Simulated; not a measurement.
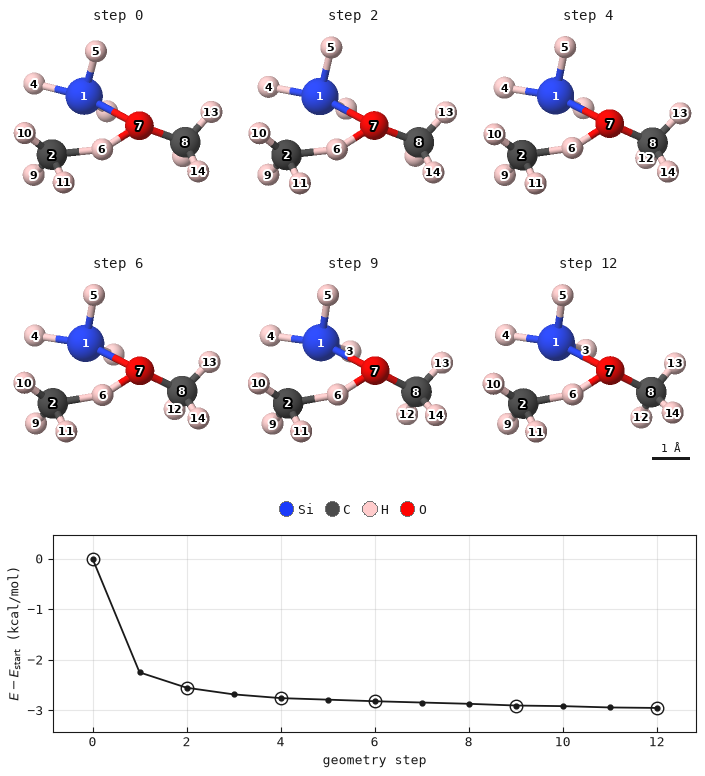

Frames of a constrained relaxation of C₂H₁₀OSi, marked on the history of the run. Style: ball-and-stick. Shown at a tilt.

The reaction that was planned forms Si1–O7, C2–H6 and breaks Si1–C2, H6–O7 (atoms numbered from 1 in input order).

Level of theory: RKS PBE0-D4/def2-SVP. Settings: held fixed: the distance between atoms 1 (Si) and 7 (O), the distance between atoms 2 (C) and 6 (H), the distance between atoms 1 (Si) and 2 (C), the distance between atoms 6 (H) and 7 (O), counting from 1; force threshold 0.04 eV/Å; at most 150 steps.

What happens along the run?

Answer. The energy falls by 2.95 kcal/mol in 12 geometry steps. Largest force component left free by the constraints: 0.64 eV/Å at the start, 0.019 eV/Å at the end. The atom that moves furthest after the best rigid fit is H12 (0.52 Å). By element the largest moves are H 0.52 Å, O 0.18 Å, C 0.12 Å, Si 0.11 Å. Near-neighbour distances that change, for instance: Si1–H5 1.457 → 1.493 Å, Si1–H3 1.465 → 1.502 Å, Si1–H4 1.490 → 1.517 Å, C2–H10 1.085 → 1.099 Å. Among the angles between lasting bonds that change: H6–O7–C8 128.9° → 119.5°, Si1–O7–C8 131.4° → 122.3°, H3–Si1–H5 124.7° → 117.8°. Among other motions, groups turn about O7–C8 by about 25°. From step 0 to 2: H atoms move most (0.14 Å), energy −2.55 kcal/mol. From step 2 to 4: H12 moves most (0.13 Å), energy −0.21 kcal/mol. From step 4 to 6: H12 moves most (0.10 Å), energy −0.06 kcal/mol. From step 6 to 9: H atoms move most (0.18 Å), energy −0.08 kcal/mol. From step 9 to 12: H12 moves most (0.12 Å), energy −0.05 kcal/mol.

```json
{"step": "0", "E − E(0), kcal/mol": "0.00", "largest force component, eV/Å": "0.6433"}
{"step": "1", "E − E(0), kcal/mol": "-2.25", "largest force component, eV/Å": "0.1804"}
{"step": "2", "E − E(0), kcal/mol": "-2.55", "largest force component, eV/Å": "0.0936"}
{"step": "3", "E − E(0), kcal/mol": "-2.68", "largest force component, eV/Å": "0.0748"}
{"step": "4", "E − E(0), kcal/mol": "-2.76", "largest force component, eV/Å": "0.0872"}
{"step": "5", "E − E(0), kcal/mol": "-2.79", "largest force component, eV/Å": "0.0920"}
{"step": "6", "E − E(0), kcal/mol": "-2.82", "largest force component, eV/Å": "0.0866"}
{"step": "7", "E − E(0), kcal/mol": "-2.85", "largest force component, eV/Å": "0.1463"}
{"step": "8", "E − E(0), kcal/mol": "-2.87", "largest force component, eV/Å": "0.1105"}
{"step": "9", "E − E(0), kcal/mol": "-2.90", "largest force component, eV/Å": "0.0764"}
{"step": "10", "E − E(0), kcal/mol": "-2.92", "largest force component, eV/Å": "0.1745"}
{"step": "11", "E − E(0), kcal/mol": "-2.94", "largest force component, eV/Å": "0.0623"}
{"step": "12", "E − E(0), kcal/mol": "-2.95", "largest force component, eV/Å": "0.0191"}
```

Timing: the PBE0-D4/def2-SVP run behind this (14 atoms in its input) took 13 s on 8 threads of Arm Neoverse V2. Command: `dft run in.yaml --threads 8 --pin off --events-out ev --progress --plain --max-ram 19148MiB`. The host was shared with other jobs. The program was a development build.
